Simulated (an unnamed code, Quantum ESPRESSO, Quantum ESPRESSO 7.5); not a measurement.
# Complex bands of SrTiO3, cubic perovskite type, lattice constant set to 3.881 Å

Wanted: the complex band structure of SrTiO3, cubic perovskite type, lattice constant set to 3.881 Å, as for a tunnel barrier.

Method: plane-wave DFT, LDA, GBRV ultrasoft pseudopotentials (cross-check by the unnamed code with PAW datasets), in Quantum ESPRESSO 7.5.

## 1. Starting point

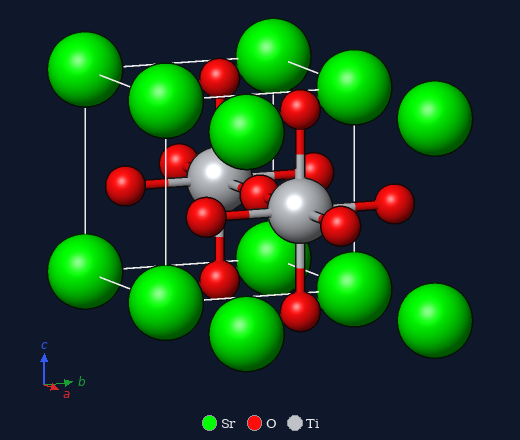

The cell as given, from the side, with the c axis up (strontium green, oxygen red, titanium light grey). 2×1×1 cells are drawn. Some periodic images of atoms are drawn too.

## 2. SCF with pw.x

pwcond needs a cell whose third axis lies along the current and stands perpendicular to the other two.

scf.in reads:

```
&control
  prefix = 'scf'
  outdir = './out'
  pseudo_dir = './pseudo'
  calculation = 'scf'
  tprnfor = .true.
/
&system
  ibrav = 0
  nat = 5
  ntyp = 3
  ecutwfc = 40
  ecutrho = 200
  occupations = 'fixed'
  nbnd = 24
/
&electrons
  conv_thr = 1e-09
  mixing_beta = 0.6
  electron_maxstep = 120
/
ATOMIC_SPECIES
  Sr  87.6200  sr_lda_v1.uspp.F.UPF
  O   15.9990  o_lda_v1.2.uspp.F.UPF
  Ti  47.8670  ti_lda_v1.4.uspp.F.UPF
CELL_PARAMETERS angstrom
  3.88100000000000 0.00000000000000 0.00000000000000
  0.00000000000000 3.88100000000000 0.00000000000000
  0.00000000000000 0.00000000000000 3.88100000000000
ATOMIC_POSITIONS crystal
  Sr  0.000000000000 0.000000000000 0.000000000000
  O   0.500000000000 0.500000000000 0.000000000000
  Ti  0.500000000000 0.500000000000 0.500000000000
  O   0.500000000000 0.000000000000 0.500000000000
  O   0.000000000000 0.500000000000 0.500000000000
K_POINTS automatic
  6 6 6 0 0 0
```

Started as:

```
OMP_NUM_THREADS=1 mpirun -n 2 pw.x -nk 2 -in scf.in > scf.out
```

What it wrote:

```text
Program PWSCF v.7.5 starts
[citation notice left out]

     Parallel version (MPI & OpenMP), running on       2 processor cores
     Number of MPI processes:                 2
     Threads/MPI process:                     1

     MPI processes distributed on     1 nodes
[...]
Current dimensions of program PWSCF are:
     Max number of different atomic species (ntypx) = 10
     Max number of k-points (npk) =  40000
     Max angular momentum in pseudopotentials (lmaxx) =  4
     Message from routine setup:
     using ibrav=0 with symmetry is DISCOURAGED, use correct ibrav instead

     K-points division:     npool     =       2
     Subspace diagonalization in iterative solution of the eigenvalue problem:
     a serial algorithm will be used

     G-vector sticks info
     --------------------
     sticks:   dense  smooth     PW     G-vecs:    dense   smooth      PW
     Sum         861     673    221                18853    13397    2373

     Using Slab Decomposition

     bravais-lattice index     =            0
     lattice parameter (alat)  =       7.3340  a.u.
     unit-cell volume          =     394.4823 (a.u.)^3
     number of atoms/cell      =            5
     number of atomic types    =            3
     number of electrons       =        40.00
     number of Kohn-Sham states=           24
     kinetic-energy cutoff     =      40.0000  Ry
     charge density cutoff     =     200.0000  Ry
     scf convergence threshold =      1.0E-09
     mixing beta               =       0.6000
     number of iterations used =            8  plain     mixing
     Exchange-correlation=  SLA  PZ   NOGX NOGC
                           (   1   1   0   0   0   0   0)

     celldm(1)=   7.334027  celldm(2)=   0.000000  celldm(3)=   0.000000
     celldm(4)=   0.000000  celldm(5)=   0.000000  celldm(6)=   0.000000

     crystal axes: (cart. coord. in units of alat)
               a(1) = (   1.000000   0.000000   0.000000 )
               a(2) = (   0.000000   1.000000   0.000000 )
               a(3) = (   0.000000   0.000000   1.000000 )

     reciprocal axes: (cart. coord. in units 2 pi/alat)
               b(1) = (  1.000000  0.000000  0.000000 )
               b(2) = (  0.000000  1.000000  0.000000 )
               b(3) = (  0.000000  0.000000  1.000000 )

     PseudoPot. # 1 for Sr read from file:
     ./pseudo/sr_lda_v1.uspp.F.UPF
     Pseudo is Ultrasoft + core correction, Zval = 10.0
     Generated by new atomic code, or converted to UPF format
     Using radial grid of  883 points,  6 beta functions with:
                l(1) =   0
                l(2) =   0
                l(3) =   1
                l(4) =   1
                l(5) =   2
                l(6) =   2
     Q(r) pseudized with  6 coefficients,  rinner =    1.400   1.400   1.400
                                                       1.400   1.400

     PseudoPot. # 2 for O  read from file:
     ./pseudo/o_lda_v1.2.uspp.F.UPF
     Pseudo is Ultrasoft + core correction, Zval =  6.0
     Generated by new atomic code, or converted to UPF format
     Using radial grid of  737 points,  5 beta functions with:
                l(1) =   0
                l(2) =   0
                l(3) =   1
                l(4) =   1
                l(5) =   2
     Q(r) pseudized with  8 coefficients,  rinner =    0.900   0.900   0.900
                                                       0.900   0.900

     PseudoPot. # 3 for Ti read from file:
     ./pseudo/ti_lda_v1.4.uspp.F.UPF
     Pseudo is Ultrasoft + core correction, Zval = 12.0
     Generated by new atomic code, or converted to UPF format
     Using radial grid of  851 points,  6 beta functions with:
                l(1) =   0
                l(2) =   0
                l(3) =   1
                l(4) =   1
                l(5) =   2
                l(6) =   2
     Q(r) pseudized with  6 coefficients,  rinner =    1.000   1.000   1.000
                                                       1.000   1.000

     atomic species   valence    mass     pseudopotential
     Sr               10.00    87.62000     Sr( 1.00)
     O                 6.00    15.99900     O ( 1.00)
     Ti               12.00    47.86700     Ti( 1.00)

     48 Sym. Ops., with inversion, found

   Cartesian axes

     site n.     atom                  positions (alat units)
         1        Sr     tau(   1) = (   0.0000000   0.0000000   0.0000000  )
         2        O      tau(   2) = (   0.5000000   0.5000000   0.0000000  )
         3        Ti     tau(   3) = (   0.5000000   0.5000000   0.5000000  )
         4        O      tau(   4) = (   0.5000000   0.0000000   0.5000000  )
         5        O      tau(   5) = (   0.0000000   0.5000000   0.5000000  )

     number of k points=    20
                       cart. coord. in units 2pi/alat
        k(    1) = (   0.0000000   0.0000000   0.0000000), wk =   0.0092593
        k(    2) = (   0.0000000   0.0000000   0.1666667), wk =   0.0555556
        k(    3) = (   0.0000000   0.0000000   0.3333333), wk =   0.0555556
        k(    4) = (   0.0000000   0.0000000  -0.5000000), wk =   0.0277778
        k(    5) = (   0.0000000   0.1666667   0.1666667), wk =   0.1111111
        k(    6) = (   0.0000000   0.1666667   0.3333333), wk =   0.2222222
        k(    7) = (   0.0000000   0.1666667  -0.5000000), wk =   0.1111111
        k(    8) = (   0.0000000   0.3333333   0.3333333), wk =   0.1111111
        k(    9) = (   0.0000000   0.3333333  -0.5000000), wk =   0.1111111
        k(   10) = (   0.0000000  -0.5000000  -0.5000000), wk =   0.0277778
[...]
k(   20) = (  -0.5000000  -0.5000000  -0.5000000), wk =   0.0092593

     Dense  grid:    18853 G-vectors     FFT dimensions: (  36,  36,  36)

     Smooth grid:    13397 G-vectors     FFT dimensions: (  30,  30,  30)

     Estimated max dynamical RAM per process >      52.19 MB

     Estimated total dynamical RAM >      99.78 MB

     Check: negative core charge=   -0.000005

     Initial potential from superposition of free atoms

     starting charge      38.9729, renormalised to      40.0000

     negative rho (up, down):  6.300E-02 0.000E+00
     Starting wfcs are   35 randomized atomic wfcs

     total cpu time spent up to now is        1.6 secs

     per-process dynamical memory:    46.5 Mb

     Self-consistent Calculation

     iteration #  1     ecut=    40.00 Ry     beta= 0.60
     Davidson diagonalization with overlap
     ethr =  1.00E-02,  avg # of iterations =  1.9

     negative rho (up, down):  6.201E-02 0.000E+00

     total cpu time spent up to now is        2.0 secs

     total energy              =    -286.70376315 Ry
     estimated scf accuracy    <       0.87978347 Ry

     iteration #  2     ecut=    40.00 Ry     beta= 0.60
[...]
negative rho (up, down):  6.214E-02 0.000E+00

[...]
total energy              =    -286.35752832 Ry
     estimated scf accuracy    <       3.85768373 Ry

     iteration #  3     ecut=    40.00 Ry     beta= 0.60
[...]
negative rho (up, down):  6.331E-02 0.000E+00

[...]
total energy              =    -287.08255330 Ry
     estimated scf accuracy    <       0.16595074 Ry

     iteration #  4     ecut=    40.00 Ry     beta= 0.60
[...]
negative rho (up, down):  6.402E-02 0.000E+00

[...]
total energy              =    -287.08264794 Ry
     estimated scf accuracy    <       0.03788471 Ry

     iteration #  5     ecut=    40.00 Ry     beta= 0.60
[...]
negative rho (up, down):  6.414E-02 0.000E+00

[...]
total energy              =    -287.08960005 Ry
     estimated scf accuracy    <       0.00020353 Ry

     iteration #  6     ecut=    40.00 Ry     beta= 0.60
[...]
negative rho (up, down):  6.411E-02 0.000E+00

[...]
total energy              =    -287.08969335 Ry
     estimated scf accuracy    <       0.00013196 Ry

     iteration #  7     ecut=    40.00 Ry     beta= 0.60
[...]
negative rho (up, down):  6.411E-02 0.000E+00

[...]
total energy              =    -287.08971255 Ry
     estimated scf accuracy    <       0.00000184 Ry

     iteration #  8     ecut=    40.00 Ry     beta= 0.60
[...]
negative rho (up, down):  6.411E-02 0.000E+00

[...]
total energy              =    -287.08971349 Ry
     estimated scf accuracy    <       0.00000498 Ry

     iteration #  9     ecut=    40.00 Ry     beta= 0.60
[...]
negative rho (up, down):  6.410E-02 0.000E+00

[...]
total energy              =    -287.08971412 Ry
     estimated scf accuracy    <       0.00000007 Ry

     iteration # 10     ecut=    40.00 Ry     beta= 0.60
[...]
negative rho (up, down):  6.410E-02 0.000E+00

[...]
total energy              =    -287.08971414 Ry
     estimated scf accuracy    <       0.00000001 Ry

     iteration # 11     ecut=    40.00 Ry     beta= 0.60
[...]
negative rho (up, down):  6.410E-02 0.000E+00

[...]
End of self-consistent calculation

          k = 0.0000 0.0000 0.0000 (  1743 PWs)   bands (ev):

   -45.7659 -22.5091 -22.3716 -22.3716 -22.3716  -7.2335  -6.1846  -6.1846
    -4.5528  -4.5528  -4.5528   7.0903   7.0903   7.0903   8.7180   8.7180
     8.7180   9.6029   9.6029   9.6029  11.7615  11.7615  11.7615  14.4587

          k = 0.0000 0.0000 0.1667 (  1699 PWs)   bands (ev):

   -45.7656 -22.5320 -22.3706 -22.3706 -22.3608  -7.2628  -6.1800  -6.1732
    -4.5393  -4.5393  -4.3475   6.7244   7.0648   7.0648   8.3609   8.3609
     8.4698   8.8232   9.4474   9.4474  11.8053  12.3737  12.3737  14.4732

          k = 0.0000 0.0000 0.3333 (  1703 PWs)   bands (ev):

   -45.7649 -22.5745 -22.3688 -22.3688 -22.3425  -7.4153  -6.1501  -5.9740
    -4.5121  -4.5121  -4.0174   5.9482   7.0280   7.0280   7.7684   7.7701
     7.7701   8.0404   9.2765   9.2765  11.8964  13.3618  13.3618  14.4851

          k = 0.0000 0.0000-0.5000 (  1686 PWs)   bands (ev):

   -45.7646 -22.5947 -22.3679 -22.3679 -22.3341  -7.5102  -6.1385  -5.8130
    -4.4983  -4.4983  -3.8790   5.5357   7.0300   7.0300   7.3810   7.5006
     7.5006   7.8501   9.2131   9.2131  11.9437  13.8106  13.8106  14.4889

          k = 0.0000 0.1667 0.1667 (  1699 PWs)   bands (ev):

   -45.7652 -22.5383 -22.3901 -22.3697 -22.3470  -7.2305  -6.2385  -6.1394
    -4.5251  -4.4226  -4.2914   6.4981   6.8947   7.0418   7.6601   8.1028
     8.6255   8.7104   9.1013   9.2093  12.3307  12.4680  12.6725  14.8427

          k = 0.0000 0.1667 0.3333 (  1696 PWs)   bands (ev):

   -45.7646 -22.5602 -22.3941 -22.3679 -22.3446  -7.2816  -6.1777  -6.0502
    -4.4962  -4.3739  -4.0572   5.8877   6.5595   6.9620   7.0092   7.6080
     8.0139   8.6831   8.9422   8.9553  12.4525  13.3734  13.4218  14.9637

[...]
highest occupied, lowest unoccupied level (ev):     9.9433   11.7615

!    total energy              =    -287.08971414 Ry
     estimated scf accuracy    <          6.7E-10 Ry

     The total energy is the sum of the following terms:
     one-electron contribution =     -75.33821010 Ry
     hartree contribution      =      59.97872240 Ry
     xc contribution           =     -57.90929499 Ry
     ewald contribution        =    -213.82093144 Ry

     convergence has been achieved in  11 iterations

     negative rho (up, down):  6.410E-02 0.000E+00

     Forces acting on atoms (cartesian axes, Ry/au):

     atom    1 type  1   force =     0.00000000    0.00000000    0.00000000
     atom    2 type  2   force =     0.00000000    0.00000000    0.00000000
     atom    3 type  3   force =     0.00000000    0.00000000    0.00000000
     atom    4 type  2   force =     0.00000000    0.00000000    0.00000000
     atom    5 type  2   force =     0.00000000    0.00000000    0.00000000

     Total force =     0.000000     Total SCF correction =     0.000000

[...]
=------------------------------------------------------------------------------=
   JOB DONE.
=------------------------------------------------------------------------------=
```

The job ended after 8.4 s (2 MPI ranks of Intel Xeon Platinum 8559C (Emerald Rapids), shared host; peak memory 0.2 GiB; 16 s of CPU time).

Numbers from this step:

* free energy: -3906.0545 eV
* valence top, on the run's zero: 9.943 eV
* conduction bottom, on the run's zero: 11.76 eV
* gap by band count: 1.818 eV

The program's own clock; routines nest. Time by routine:

| routine | wall time (s) | calls |
| --- | --- | --- |
| PWSCF | 7.55 | 1 |
| electrons | 5.86 | 1 |
| c_bands | 4.18 | 11 |
| cegterg | 3.13 | 110 |
| h_psi | 2.35 | 476 |
| fftw | 1.93 | 16522 |
| vloc_psi | 1.89 | 476 |
| init_run | 1.28 | 1 |
| sum_band | 1.18 | 11 |
| hinit0 | 0.65 | 1 |
| newd | 0.51 | 12 |
| calbec | 0.35 | 626 |
| fft | 0.35 | 74 |
| wfcinit | 0.28 | 1 |

The run needed 11 iterations to bring the estimated error under 1e-09 Ry.

(Part 1 of 4 ends here.)

[Logs are printed without paths, hosts, clocks, repeated set-up lines and the standing remarks that a program may print on its own settings, such as how far it seeks lower states.]

[Hosts, paths, dates, database ids (printed as entryN), source tags and the programs' standing remarks are cut or masked in the printed files.]

[Maps of the electrostatic potential energy from the unnamed code leave out the sawtooth potential of an applied field or a dipole correction, so their vacuum need not be flat; planar profiles and work functions include it.]
